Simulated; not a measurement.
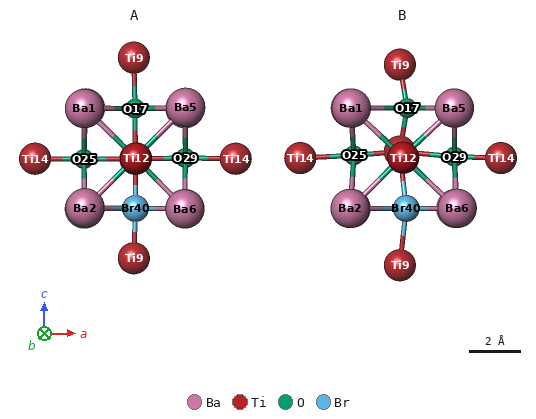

Two geometries of a defect cell of composition Ba8Ti8O23Br, drawn at one scale. One is the start of a relaxation, the other its converged end. The picture is a ball-and-stick view of the atoms within 4.2 Å of the atom that moves most (axes of the cell of the calculation (origin shifted)), seen along the b axis.

Level of theory: DFT, PBEsol, PAW, plane waves. (plane-wave cutoff 420 eV; k-point mesh 1 × 1 × 1; mesh shifted by (0.25, 0.25, 0.25); collinear spin; atoms relaxed in a fixed cell; force threshold 0.03 eV/Å; at most 80 steps)

Question: Which geometry has the lower energy?

Answer: Structure B is the relaxed one. The largest move is that of a Ti atom, 0.35 Å along [−1 1 2]. By element the largest moves are Ti 0.35 Å, Ba 0.23 Å, O 0.22 Å, Br 0.16 Å. The cell doesn't change. Among the contacts that change: Ba–Ti 3.414 → 3.917 Å, Ba–Ti 3.462 → 3.918 Å, Ba–O 2.815 → 3.186 Å, Br–Ti 1.960 → 2.277 Å. Among the angles between lasting bonds that change: Ti–O–Ti 177.3° → 152.6°, O–Ti–Br 179.6° → 157.4°, Ti–Br–Ti 177.8° → 162.3°. The energy falls by 4.681 eV per cell of the calculation in 6 accepted moves (8 points after the start). The largest force component goes from 15 to 0.023 eV/Å. The line search rejected the trial steps at points 3, 5 of the run.

Limits of the set-up: the periodic images lie only 7.9 Å apart, so the values are limited by the cell's size.

Time and hardware: a run of the PBEsol relaxation behind this (40 atoms in its input) needed 96 s (wall time) on 7 threads of Arm Neoverse V2. Command: `dft run in.yaml --threads 7 --pin off --max-ram 13300MiB --runs-dir r --events-out ev --progress --plain`. The host was shared with other jobs. The program was a development build.
